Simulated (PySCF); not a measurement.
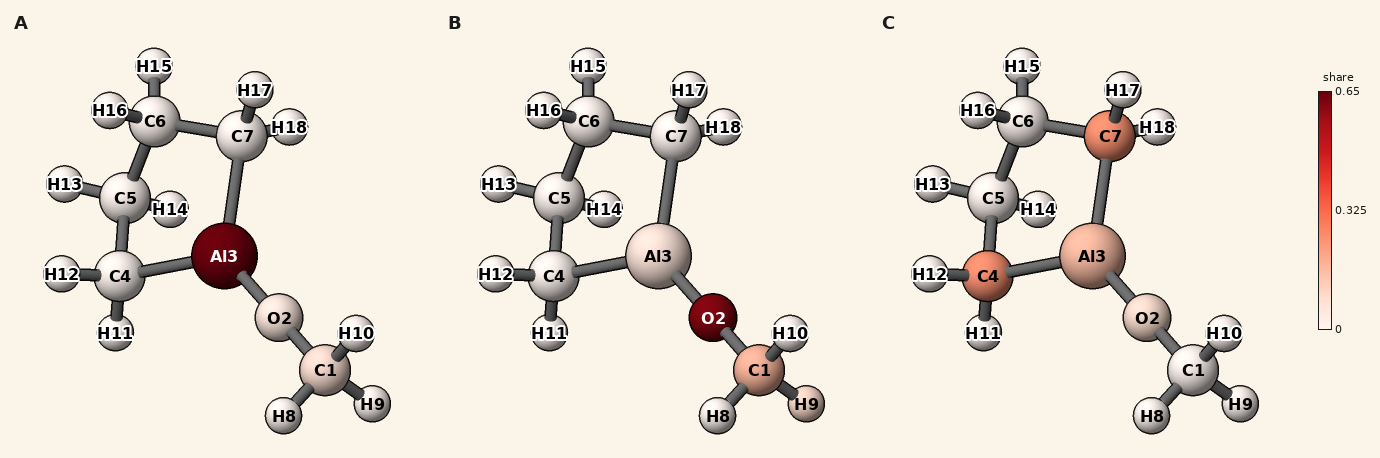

Each panel colours the atoms by their Löwdin share in one orbital (up to four of the largest shares; other atoms are shown as zero). The computed structure is the end point of a GFN2-xTB optimisation. No frequency run is at hand to confirm it as a minimum. Computed with CAM-B3LYP/def2-SVPD (PySCF 2.14.0).

**The panels show the HOMO−2, HOMO, LUMO, in some order. Which is which?**

A: LUMO, 0.44 eV; Al3 0.64, C1 0.07, O2 0.04
B: HOMO−2, −9.82 eV; O2 0.61, C1 0.17, H9 0.09, Al3 0.06
C: HOMO, −7.93 eV; C4 0.24, C7 0.24, Al3 0.16, O2 0.08

The geometry is semi-empirical. Around Al such bond lengths and angles can be off by a tenth of an ångström or more and by several degrees, and values that hang on the shape move with them.

Timing: the TDDFT CAM-B3LYP/def2-SVPD run behind this (18 atoms in its input) needed 93 s on one thread of Arm Neoverse N1, with a peak memory of 1 GiB. The host was shared, so the time is rough.
